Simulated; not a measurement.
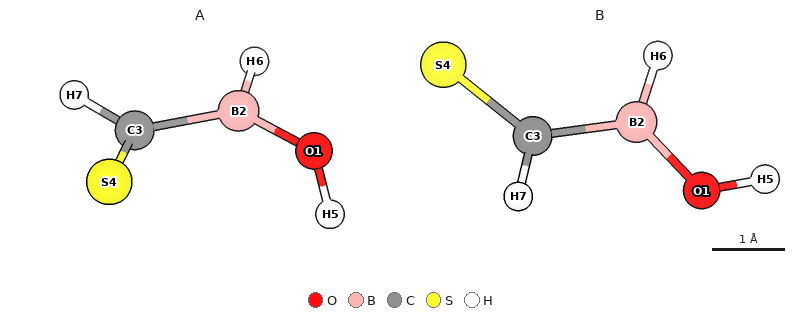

Two geometries of CH₃BOS, drawn at one scale. One is the start of a relaxation, the other its converged end. The picture is a ball-and-stick view, seen from a free direction.

Level of theory: RKS BLYP-D4/def2-mTZVP. Set-up: no spin polarisation; force threshold 0.015 eV/Å; at most 40 steps.

Q: Which one is relaxed?

A: Structure B is the relaxed one. The run was meant to prepare an end point of a later path (torsion) calculation, from a guessed geometry; whether the relaxed structure still is that end point isn't judged here. The atom that moves furthest after the best rigid fit is S4 (2.34 Å). By element the largest moves are S 2.34 Å, H 2.10 Å, O 0.66 Å, C 0.19 Å, B 0.18 Å. Among the contacts that change: C3–S4 1.408 → 1.651 Å, C3–H7 1.137 → 1.100 Å, O1–B2 1.404 → 1.369 Å, O1–H5 1.008 → 0.978 Å. Among the angles between lasting bonds that change: B2–O1–H5 107.8° → 113.4°, O1–B2–C3 118.9° → 116.3°. Among other motions, groups turn about O1–B2 by about 90°. After 31 accepted moves (38 points after the start) the energy has fallen by 2.500 eV. Largest force component: 14 eV/Å at the start, 0.012 eV/Å at the end. The line search rejected the trial steps at points 11, 15, 18, 19, 24, 32, 34 of the run, counted from 0. Cost: 68 s on 2 threads of Arm Neoverse V1, with other jobs on the host, peak memory 0.16 GiB.
